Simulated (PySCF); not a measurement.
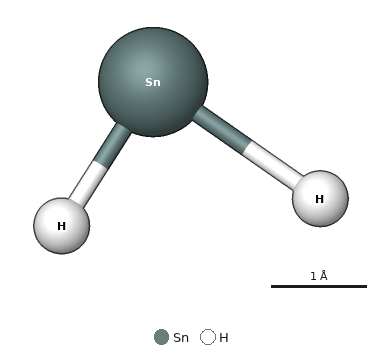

Fig. 1: The input geometry (ball-and-stick view, seen on its broad side). Sticks mark near contacts.

**Single-point calculation of SnH2**

SnH2, computed with CCSD(T)/STO-3G, UHF (PySCF 2.14.0).

A bond length was changed on purpose from its optimised value.

## Input (input.py)
```python
from pyscf import gto, scf, cc

mol = gto.Mole()
mol.atom = '''
Sn    -0.455672    -0.013375    -2.140446
H      2.336609    -0.033580     0.836790
H     -2.811782     0.053691     0.311153
'''
mol.max_memory = 1860
mol.basis = 'sto-3g'
mol.unit = 'bohr'
mol.verbose = 3
mol.build()

mf = scf.UHF(mol)
mf.conv_tol = 1e-10
mf.kernel()
if not mf.converged:
    mf = mf.newton().run(mf.mo_coeff, mf.mo_occ)
for _ in range(3):
    mo, _, stable, _ = mf.stability(return_status=True)
    if stable:
        break
    mf.kernel(mf.make_rdm1(mo, mf.mo_occ))

mycc = cc.CCSD(mf, frozen=18)
mycc.kernel()
e_t = mycc.ccsd_t()
e_tot = mycc.e_tot + e_t
print('Final energy', e_tot)
```

Run as:
```bash
OMP_NUM_THREADS=1 python input.py
```

## The program's output
```
converged SCF energy = -5964.32356277034  <S^2> = 8.5051965e-12  2S+1 = 1
<class 'pyscf.scf.uhf.UHF'> wavefunction has an internal instability
converged SCF energy = -5964.32497922686  <S^2> = 0.24530283  2S+1 = 1.4075551
<class 'pyscf.scf.uhf.UHF'> wavefunction is stable in the internal stability analysis
E(UCCSD) = -5964.390458727083  E_corr = -0.06547950021928148
UCCSD(T) correction = -0.000203591591282266
Final energy -5964.390662318674
```

## Summary

- outcome: converged
- total energy: −5964.390662 hartree
- SCF energy: −5964.324979 hartree
- correlation energy: −0.065683 hartree
- (T) correction: −0.000204 hartree
- basis functions: 29
- T1 diagnostic: 0.057
- ⟨S²⟩: 0.245
- HOMO of the SCF reference: −5.39 eV
- LUMO of the SCF reference: 4.63 eV
- hardware: 1 thread of AMD EPYC (Zen 5), 16 GiB of memory available, shared host
- wall time: 0.58 s
- peak memory: 0.12 GiB

## Notes

Also noted for this run: spin contamination; large T1 diagnostic; no relativistic term for heavy atoms. ⟨S²⟩ is 0.25 against 0.00 for a pure state: the solution is spin-contaminated.
